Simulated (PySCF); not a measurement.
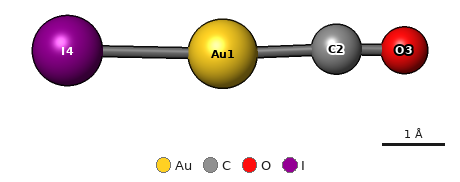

This is the input geometry for a relaxation of AuCOI. The picture is a ball-and-stick view, seen face on.

The start comes from GFN2-xTB. Its atoms were then displaced at random by about 0.03 Å.

These are results of PySCF, PBE0-D3(BJ)/def2-SVP geometry optimisation, gas phase, not measurements.

```xyz
4

Au    0.0352   -0.0642   -0.5779
C    -0.0264   -0.0062    1.2694
O    -0.0147   -0.0272    2.3798
I     0.0892    0.0072   -3.1018
```

> Predict the outcome.

Over 4 geometry steps the energy falls by 10.9 kJ/mol. The largest move after the best rigid fit is that of I4, 0.066 Å. Largest moves by element: I 0.066 Å, O 0.063 Å, Au 0.053 Å, C 0.051 Å. Among the contacts that change: Au1–C2 1.849 → 1.926 Å, Au1–I4 2.526 → 2.552 Å, C2–O3 1.111 → 1.131 Å. Among the angles between lasting bonds that change: Au1–C2–O3 176.2° → 179.4°, C2–Au1–I4 176.5° → 179.7°. Cost: 15 s on 1 thread of Intel(R) Xeon(R) 6975P-C (shared host).

Step by step:

```
step  E − E(0), kJ/mol
   0              0.00
   1            -10.12
   2            -10.83
   3            -10.92
   4            -10.95
```

Final geometry:

```xyz
4

Au    0.0299   -0.0266   -0.6155
C    -0.0091   -0.0315    1.3103
O    -0.0278   -0.0243    2.4412
I     0.0903   -0.0079   -3.1664
```

The end point in the same view:

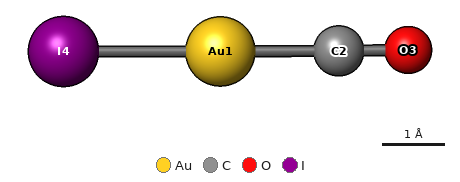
